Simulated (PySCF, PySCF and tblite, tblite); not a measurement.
# C5H8OSe: a path driven as ring inversion, and NMR exchange

Aim: the barrier and rate of ring inversion in C5H8OSe (`O=C1CC[Se]CC1`), and what it does to NMR lines.

Programs: PySCF 2.14.0 with density-fitted response routines of our own, and tblite 0.8.0. All values are computed, except where a source is named. Atoms count from 0 throughout.

## (1) The molecule as given

15 atoms, charge 0, multiplicity 1; geometry from: force field or distance geometry start.

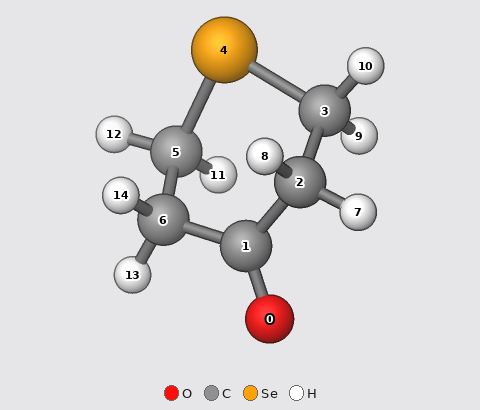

The starting geometry (oxygen red, carbon grey, selenium orange, hydrogen white), atoms numbered.

## (2) GFN2-xTB relaxation, start minimum

The job: settings as JSON, then the geometry in Å.

```
{"job": {"xc": "GFN2-xTB", "basis": "xTB", "kind": "relax"}, "charge": 0, "multiplicity": 1}
O     -0.223900    -2.018300    -1.174000
C     -0.123600    -1.142900    -0.330600
C      1.256800    -0.738200     0.155200
C      1.481400     0.759800    -0.115400
Se     0.203100     1.841900     0.899000
C     -1.331000     1.009000     0.003400
C     -1.344600    -0.493900     0.252400
H      2.034600    -1.317400    -0.374500
H      1.344500    -0.947800     1.240200
H      1.387900     0.972000    -1.187900
H      2.504600     1.022400     0.219100
H     -1.287900     1.215300    -1.083000
H     -2.260700     1.462100     0.422400
H     -2.255300    -0.929900    -0.209000
H     -1.390200    -0.686100     1.350700
```

Run with:

```sh
OMP_NUM_THREADS=1 python ens_run.py task.json out
```

One launch serves the whole session.

Standard output:

```text
step      E/eV     max force
  0    -598.87537    1.767
  1    -598.91939    1.733
  2    -598.94507    0.388
  3    -598.95327    0.280
  4    -598.96169    0.144
  5    -598.96446    0.121
  6    -598.96764    0.114
  7    -598.96942    0.101
  8    -598.97083    0.092
  9    -598.97174    0.082
 10    -598.97260    0.073
 11    -598.97332    0.082
 12    -598.97391    0.062
 13    -598.97440    0.071
 14    -598.97487    0.067
 15    -598.97533    0.064
 16    -598.97571    0.062
 17    -598.97597    0.045
 18    -598.97614    0.045
 19    -598.97626    0.036
 20    -598.97636    0.040
 21    -598.97648    0.035
 22    -598.97664    0.044
 23    -598.97689    0.050
 24    -598.97721    0.045
 25    -598.97752    0.048
 26    -598.97778    0.040
 27    -598.97800    0.038
 28    -598.97825    0.043
 29    -598.97858    0.053
 30    -598.97896    0.062
 31    -598.97931    0.051
 32    -598.97958    0.039
 33    -598.97978    0.033
 34    -598.97993    0.027
 35    -598.98004    0.023
 36    -598.98013    0.028
 37    -598.98018    0.023
 38    -598.98021    0.013
 39    -598.98023    0.009
 40    -598.98023    0.007
 41    -598.98024    0.009
 42    -598.98025    0.009
 43    -598.98027    0.009
 44    -598.98028    0.010
 45    -598.98029    0.010
 46    -598.98030    0.012
 47    -598.98032    0.011
 48    -598.98034    0.009
 49    -598.98035    0.005
 50    -598.98035    0.005
 51    -598.98035    0.004
 52    -598.98036    0.004
 53    -598.98036    0.004
 54    -598.98036    0.002
```

Gain 0.105 eV; displacement 0.08 Å root mean square.

## (3) Relaxed scan, ring torsion 1 driven

The job: settings as JSON, then the geometry in Å.

```
{"job": {"xc": "GFN2-xTB", "basis": "xTB", "coordinate": [["t", [1, 2, 3, 4], 1.0]], "kind": "drive"}, "charge": 0, "multiplicity": 1}
O     -0.228149    -1.925325    -1.308088
C     -0.121106    -1.156527    -0.387936
C      1.221930    -0.737979     0.171511
C      1.498748     0.735720    -0.111115
Se     0.203861     1.897105     0.803720
C     -1.347241     0.993663     0.003404
C     -1.317890    -0.507698     0.274361
H      2.000319    -1.345047    -0.297138
H      1.236092    -0.913039     1.249685
H      1.436873     0.947014    -1.180543
H      2.487137     1.020326     0.251725
H     -1.334217     1.197853    -1.069144
H     -2.236236     1.448685     0.441764
H     -2.227568    -0.962021    -0.125801
H     -1.276966    -0.684740     1.351553
```

Standard output:

```text
point  coordinate     E/eV
  0     50.500     -598.94271
  1     36.400     -598.86262
  2     22.100     -598.77412
  3      7.500     -598.70626
  4     -7.200     -598.68678
  5    -22.000     -598.76970
  6    -36.100     -598.84311
  7    -50.200     -598.89114
  8    -64.300     -598.93172
```

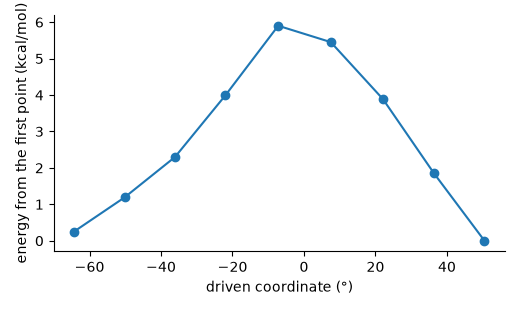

Energy along the scan.

## (4) Relaxed scan, ring torsion 4 driven

The job: settings as JSON, then the geometry in Å.

```
{"job": {"xc": "GFN2-xTB", "basis": "xTB", "coordinate": [["t", [4, 5, 6, 1], 1.0]], "kind": "drive"}, "charge": 0, "multiplicity": 1}
O     -0.263245    -2.472246    -0.044626
C     -0.133741    -1.275224    -0.018105
C      1.148338    -0.596151    -0.448342
C      1.487844     0.639049     0.364763
Se     0.219176     2.115186     0.014403
C     -1.329698     0.937341    -0.341901
C     -1.243285    -0.356785     0.446015
H      1.039298    -0.328740    -1.504670
H      1.959425    -1.326273    -0.383393
H      2.474031     1.021517     0.099582
H      1.471516     0.425408     1.435158
H     -1.368460     0.744661    -1.415740
H     -2.213711     1.508861    -0.057027
H     -2.188329    -0.902316     0.379583
H     -1.069350    -0.138011     1.504793
```

Standard output:

```text
point  coordinate     E/eV
  0    -56.200     -598.90552
  1    -43.100     -598.83646
  2    -29.700     -598.76068
  3    -16.200     -598.70310
  4     -2.400     -598.68481
  5     11.300     -598.71552
  6     24.900     -598.78554
  7     38.300     -598.87224
  8     51.300     -598.94452
  9     64.100     -598.97943
```

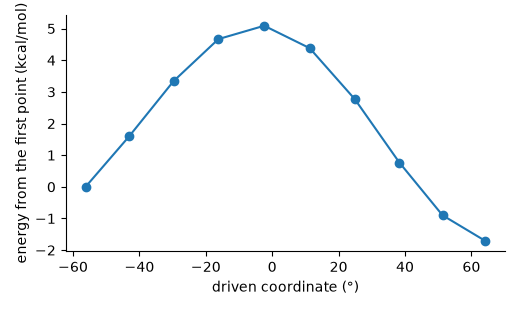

Energy along the scan.

## (5) Nudged elastic band, leg 1

The job: settings as JSON, then the geometry in Å.

```
{"job": {"xc": "GFN2-xTB", "basis": "xTB", "kind": "neb"}, "charge": 0, "multiplicity": 1}
O     -0.228149    -1.925325    -1.308088
C     -0.121106    -1.156527    -0.387936
C      1.221930    -0.737979     0.171511
C      1.498748     0.735720    -0.111115
Se     0.203861     1.897105     0.803720
C     -1.347241     0.993663     0.003404
C     -1.317890    -0.507698     0.274361
H      2.000319    -1.345047    -0.297138
H      1.236092    -0.913039     1.249685
H      1.436873     0.947014    -1.180543
H      2.487137     1.020326     0.251725
H     -1.334217     1.197853    -1.069144
H     -2.236236     1.448685     0.441764
H     -2.227568    -0.962021    -0.125801
H     -1.276966    -0.684740     1.351553
```

Standard output:

```text
image   E - E0 / eV
  0       0.0000
  1       0.1410
  2       0.2946
  3       0.1934
  4       0.1128
  5       0.0702
  6       0.0434
```

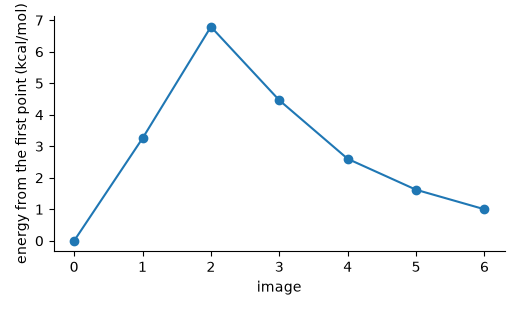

Energy along the band.

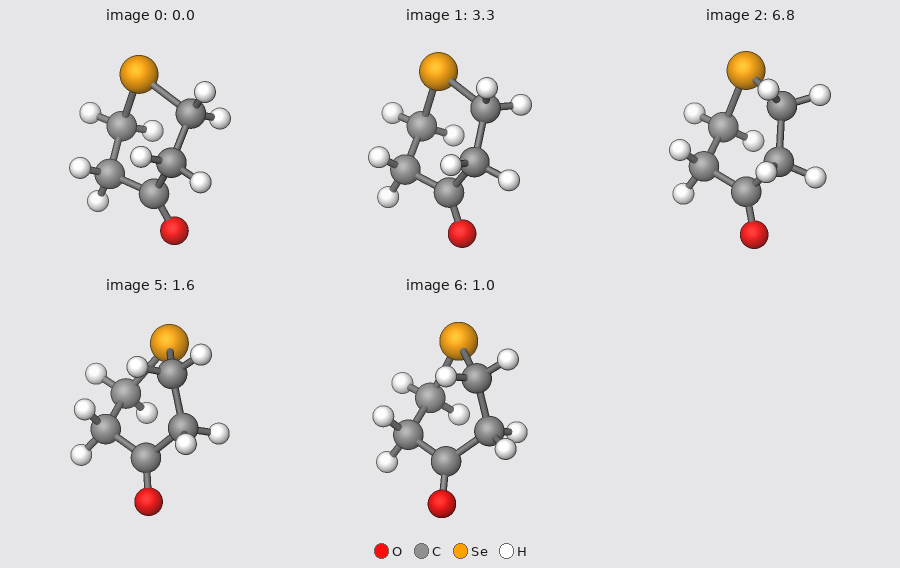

Images along the band, with energies in kcal/mol.

## (6) Saddle search, leg 1

The job: settings as JSON, then the geometry in Å.

```
{"job": {"xc": "GFN2-xTB", "basis": "xTB", "kind": "saddle"}, "charge": 0, "multiplicity": 1}
O     -0.445712    -2.224532    -0.871541
C     -0.213426    -1.206498    -0.269637
C      1.210784    -0.692001    -0.181185
C      1.543145     0.762722     0.160512
Se     0.071782     2.086199     0.370441
C     -1.422423     0.951099    -0.204513
C     -1.301139    -0.428215     0.425548
H      1.682196    -0.957079    -1.130917
H      1.671547    -1.337793     0.574793
H      2.187582     1.181149    -0.613942
H      2.082017     0.821734     1.107659
H     -1.428069     0.891425    -1.294251
H     -2.326229     1.463516     0.128048
H     -2.239070    -0.976276     0.308780
H     -1.072985    -0.335451     1.490204
```

Standard output:

```text
step      E/eV     max force
  0    -598.68581   0.0146
  1    -598.68774   0.1734
  2    -598.68673   0.0371
  3    -598.68621   0.0117
  4    -598.68667   0.0192
  5    -598.68713   0.0206
  6    -598.68760   0.0130
  7    -598.68822   0.0296
  8    -598.68880   0.0347
  9    -598.68932   0.0356
 10    -598.68974   0.0347
 11    -598.69016   0.0361
 12    -598.69031   0.0593
 13    -598.69035   0.0046
 14    -598.69035   0.0022
lowest wavenumbers (cm-1): -175.2 38.2 175.3 247.6 325.5 429.4
```

Point group C1; 1 imaginary mode, 175i cm⁻¹, carried by C3, H9, H10, C2. Steps downhill from it reached both ends.

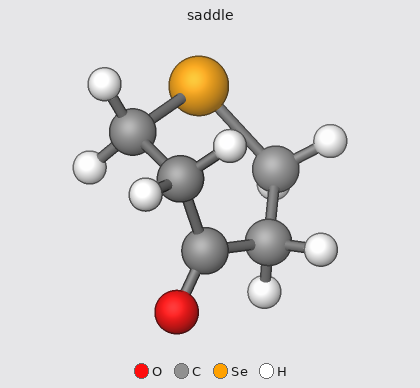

The saddle point.

## (7) Nudged elastic band, leg 2

The job: settings as JSON, then the geometry in Å.

```
{"job": {"xc": "GFN2-xTB", "basis": "xTB", "kind": "neb"}, "charge": 0, "multiplicity": 1}
O     -0.263245    -2.472246    -0.044626
C     -0.133741    -1.275224    -0.018105
C      1.148338    -0.596151    -0.448342
C      1.487844     0.639049     0.364763
Se     0.219176     2.115186     0.014403
C     -1.329698     0.937341    -0.341901
C     -1.243285    -0.356785     0.446015
H      1.039298    -0.328740    -1.504670
H      1.959425    -1.326273    -0.383393
H      2.474031     1.021517     0.099582
H      1.471516     0.425408     1.435158
H     -1.368460     0.744661    -1.415740
H     -2.213711     1.508861    -0.057027
H     -2.188329    -0.902316     0.379583
H     -1.069350    -0.138011     1.504793
```

Standard output:

```text
image   E - E0 / eV
  0       0.0000
  1       0.0947
  2       0.2334
  3       0.2264
  4       0.1094
  5      -0.0015
  6      -0.0434
```

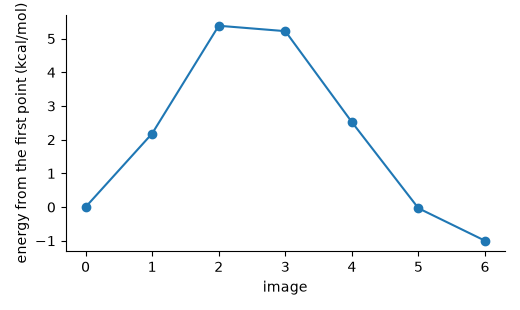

Energy along the band.

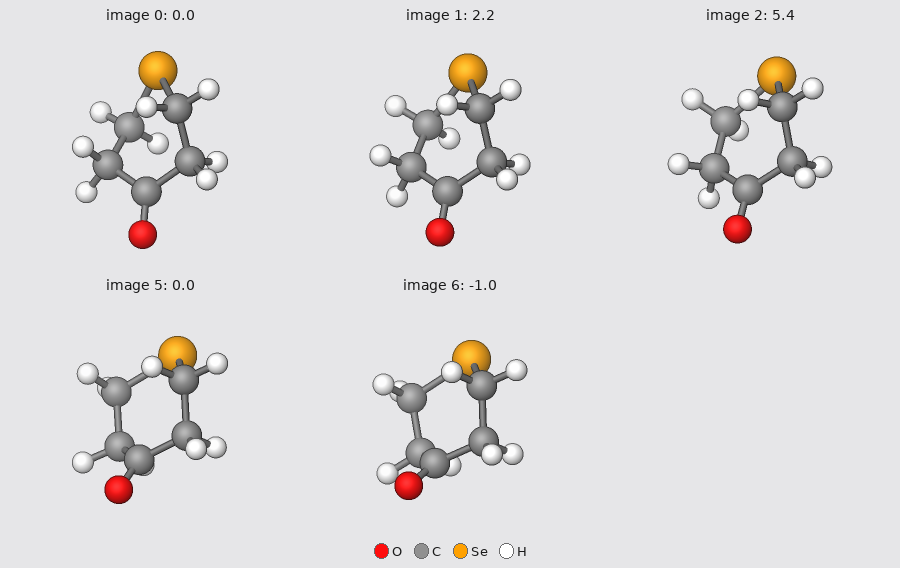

Images along the band, with energies in kcal/mol.

## (8) Saddle search, leg 2

The job: settings as JSON, then the geometry in Å.

```
{"job": {"xc": "GFN2-xTB", "basis": "xTB", "kind": "saddle"}, "charge": 0, "multiplicity": 1}
O     -0.119439    -2.461960     0.321493
C     -0.048382    -1.285676     0.064569
C      1.244068    -0.662175    -0.397249
C      1.515262     0.681545     0.254332
Se     0.328814     2.036843    -0.518600
C     -1.357632     1.046470    -0.184572
C     -1.284548    -0.420613     0.237693
H      1.188823    -0.542004    -1.484076
H      2.050496    -1.368346    -0.182404
H      2.533378     1.019531     0.057470
H      1.351753     0.652409     1.332795
H     -1.923706     1.152789    -1.111103
H     -1.872866     1.615466     0.590228
H     -2.080464    -0.961987    -0.282746
H     -1.525555    -0.502292     1.302168
```

Standard output:

```text
step      E/eV     max force
  0    -598.70359   0.0627
  1    -598.69476   0.0978
  2    -598.68948   0.2348
  3    -598.69298   0.0406
  4    -598.69192   0.0699
  5    -598.69308   0.0798
  6    -598.69684   0.0344
  7    -598.70164   0.1741
  8    -598.69883   0.0257
  9    -598.70177   0.0551
 10    -598.69999   0.0199
 11    -598.70175   0.0208
 12    -598.70352   0.0269
 13    -598.70534   0.0263
 14    -598.70791   0.0366
 15    -598.71050   0.0408
 16    -598.71309   0.0255
 17    -598.71656   0.0616
 18    -598.71452   0.0188
 19    -598.71647   0.0255
 20    -598.71839   0.0278
 21    -598.72025   0.0189
 22    -598.72273   0.0375
 23    -598.72506   0.0439
 24    -598.72722   0.0398
 25    -598.72986   0.0576
 26    -598.73218   0.0335
 27    -598.73430   0.1193
 28    -598.73328   0.0118
 29    -598.73453   0.0354
 30    -598.73383   0.0092
 31    -598.73451   0.0087
 32    -598.73531   0.0232
 33    -598.73594   0.0284
 34    -598.73642   0.0255
 35    -598.73678   0.0383
 36    -598.73692   0.0064
 37    -598.73693   0.0032
lowest wavenumbers (cm-1): -99.6 46.8 203.9 256.3 342.9 440.2
```

Point group C1; 1 imaginary mode, 100i cm⁻¹, carried by C6, H13, H14, O0. Steps downhill from it reached both ends.

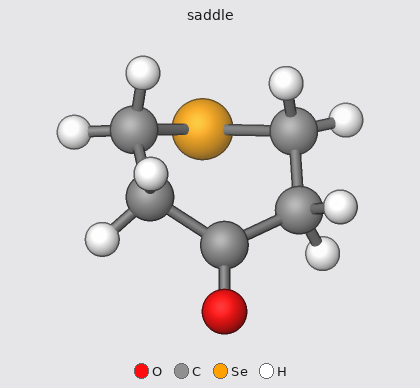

The saddle point.

## (9) Shieldings, start: PBE0/pcSseg-1

The job: settings as JSON, then the geometry in Å.

```
{"job": {"kind": "nmr", "xc": "PBE0", "basis": "pcSseg-1", "pop": false}, "charge": 0, "multiplicity": 1}
O     -0.228149    -1.925325    -1.308088
C     -0.121106    -1.156527    -0.387936
C      1.221930    -0.737979     0.171511
C      1.498748     0.735720    -0.111115
Se     0.203861     1.897105     0.803720
C     -1.347241     0.993663     0.003404
C     -1.317890    -0.507698     0.274361
H      2.000319    -1.345047    -0.297138
H      1.236092    -0.913039     1.249685
H      1.436873     0.947014    -1.180543
H      2.487137     1.020326     0.251725
H     -1.334217     1.197853    -1.069144
H     -2.236236     1.448685     0.441764
H     -2.227568    -0.962021    -0.125801
H     -1.276966    -0.684740     1.351553
```

Standard output:

```text
coarse grid: 58192 points
cycle   1  E = -2671.1114916570  dE = -5.349e-02  |g| = 1.001e+00  |ddm| = 3.656e+00
cycle   2  E = -2670.7675519199  dE =  3.439e-01  |g| = 1.591e+00  |ddm| = 2.275e+00
cycle   3  E = -2671.2178969580  dE = -4.503e-01  |g| = 3.381e-01  |ddm| = 1.911e+00
cycle   4  E = -2671.2376115576  dE = -1.971e-02  |g| = 8.581e-02  |ddm| = 2.691e-01
cycle   5  E = -2671.2388786350  dE = -1.267e-03  |g| = 2.737e-02  |ddm| = 9.786e-02
cycle   6  E = -2671.2390790625  dE = -2.004e-04  |g| = 6.596e-03  |ddm| = 3.421e-02
cycle   7  E = -2671.2390889205  dE = -9.858e-06  |g| = 1.829e-03  |ddm| = 6.202e-03
final grid: 123304 points
cycle   8  E = -2671.2391632544  dE =  9.542e-07  |g| = 2.888e-03  |ddm| = 4.119e-03
cycle   9  E = -2671.2391589564  dE =  4.298e-06  |g| = 5.581e-03  |ddm| = 6.336e-03
cycle  10  E = -2671.2391649217  dE = -5.965e-06  |g| = 5.401e-04  |ddm| = 4.244e-03
cycle  11  E = -2671.2391649841  dE = -6.238e-08  |g| = 3.665e-05  |ddm| = 4.595e-04
cycle  12  E = -2671.2391649843  dE = -2.306e-10  |g| = 9.731e-06  |ddm| = 3.929e-05
converged SCF energy = -2671.2391649843

GIAO shielding tensors (ppm)
atom      isotropic    diamagn.    paramagn.     s11        s22        s33       span
  0 O     -349.989     397.949    -747.937   -937.669   -418.125    305.829   1243.499
  1 C      -27.040     247.483    -274.523   -112.952    -76.274    108.105    221.057
  2 C      137.499     250.404    -112.905    128.443    133.726    150.327     21.884
  3 C      149.820     246.559     -96.739    127.584    154.008    167.868     40.284
  4 Se    1551.550    2997.459   -1445.909   1161.867   1638.625   1854.158    692.291
  5 C      149.813     246.559     -96.746    127.589    153.974    167.875     40.286
  6 C      137.490     250.405    -112.916    128.437    133.742    150.290     21.854
  7 H       29.097      29.613      -0.515     25.175     26.778     35.339     10.164
  8 H       28.923      29.768      -0.846     25.827     27.777     33.164      7.337
  9 H       28.485      29.436      -0.951     22.475     27.449     35.531     13.057
 10 H       28.937      28.820       0.117     22.679     26.838     37.293     14.614
 11 H       28.486      29.434      -0.948     22.479     27.448     35.531     13.052
 12 H       28.938      28.821       0.116     22.680     26.838     37.294     14.614
 13 H       29.097      29.613      -0.516     25.177     26.776     35.339     10.161
 14 H       28.921      29.768      -0.847     25.824     27.777     33.162      7.338
```

Wall time 20 s (1 thread of Intel Xeon 6975P-C, shared host); peak memory 0.77 GiB.

Key values: HOMO -6.43 eV, LUMO -0.66 eV; dipole 1.47 D.

## (10) Shieldings, saddle of leg 1: PBE0/pcSseg-1

The job: settings as JSON, then the geometry in Å.

```
{"job": {"kind": "nmr", "xc": "PBE0", "basis": "pcSseg-1", "pop": false}, "charge": 0, "multiplicity": 1}
O     -0.477323    -2.055327    -1.112982
C     -0.208854    -1.159612    -0.354312
C      1.223962    -0.715920    -0.146202
C      1.548844     0.750670     0.151728
Se     0.076925     2.097017     0.196417
C     -1.461344     0.934010    -0.195587
C     -1.263207    -0.433356     0.442691
H      1.784774    -1.045249    -1.023753
H      1.568778    -1.326834     0.695583
H      2.242756     1.131866    -0.598226
H      2.025731     0.850813     1.128192
H     -1.575283     0.848715    -1.277833
H     -2.332239     1.446200     0.216017
H     -2.195572    -0.999659     0.393230
H     -0.957949    -0.323335     1.485038
```

Standard output:

```text
coarse grid: 58192 points
cycle   1  E = -2671.0979041339  dE = -6.862e-02  |g| = 1.004e+00  |ddm| = 3.651e+00
cycle   2  E = -2670.7360718603  dE =  3.618e-01  |g| = 1.620e+00  |ddm| = 2.396e+00
cycle   3  E = -2671.2064473070  dE = -4.704e-01  |g| = 3.367e-01  |ddm| = 2.014e+00
cycle   4  E = -2671.2259462633  dE = -1.950e-02  |g| = 8.451e-02  |ddm| = 2.715e-01
cycle   5  E = -2671.2271496555  dE = -1.203e-03  |g| = 2.750e-02  |ddm| = 9.497e-02
cycle   6  E = -2671.2273528073  dE = -2.032e-04  |g| = 6.223e-03  |ddm| = 3.361e-02
cycle   7  E = -2671.2273615445  dE = -8.737e-06  |g| = 1.796e-03  |ddm| = 5.885e-03
final grid: 123304 points
cycle   8  E = -2671.2273340451  dE =  9.086e-07  |g| = 2.853e-03  |ddm| = 4.504e-03
cycle   9  E = -2671.2273298739  dE =  4.171e-06  |g| = 5.506e-03  |ddm| = 6.141e-03
cycle  10  E = -2671.2273356752  dE = -5.801e-06  |g| = 5.344e-04  |ddm| = 4.239e-03
cycle  11  E = -2671.2273357364  dE = -6.114e-08  |g| = 3.364e-05  |ddm| = 4.613e-04
cycle  12  E = -2671.2273357366  dE = -2.192e-10  |g| = 9.360e-06  |ddm| = 3.899e-05
converged SCF energy = -2671.2273357366

GIAO shielding tensors (ppm)
atom      isotropic    diamagn.    paramagn.     s11        s22        s33       span
  0 O     -338.027     397.799    -735.825   -916.194   -413.217    315.330   1231.525
  1 C      -26.070     247.447    -273.518   -112.364    -73.856    108.009    220.373
  2 C      146.665     248.322    -101.657    129.735    138.700    171.561     41.826
  3 C      162.309     243.996     -81.688    125.172    177.884    183.870     58.698
  4 Se    1641.730    2996.169   -1354.439   1382.251   1524.186   2018.752    636.502
  5 C      153.584     246.999     -93.415    125.285    162.487    172.980     47.695
  6 C      141.034     250.384    -109.349    134.948    142.010    146.146     11.198
  7 H       28.811      29.509      -0.698     23.810     28.194     34.428     10.618
  8 H       29.039      28.687       0.351     24.978     27.806     34.332      9.355
  9 H       28.380      28.443      -0.063     21.233     27.555     36.354     15.121
 10 H       28.343      28.588      -0.245     21.900     27.192     35.936     14.036
 11 H       28.273      29.359      -1.085     22.674     26.804     35.342     12.667
 12 H       28.873      28.967      -0.093     22.600     26.768     37.252     14.652
 13 H       29.084      29.625      -0.541     25.587     26.435     35.230      9.642
 14 H       28.851      30.252      -1.401     25.621     28.237     32.696      7.075
```

Wall time 19 s (1 thread of Intel Xeon 6975P-C, shared host); peak memory 0.78 GiB.

In short: HOMO -6.24 eV, LUMO -0.59 eV; dipole 1.77 D.

(Part 1 of 2 ends here.)
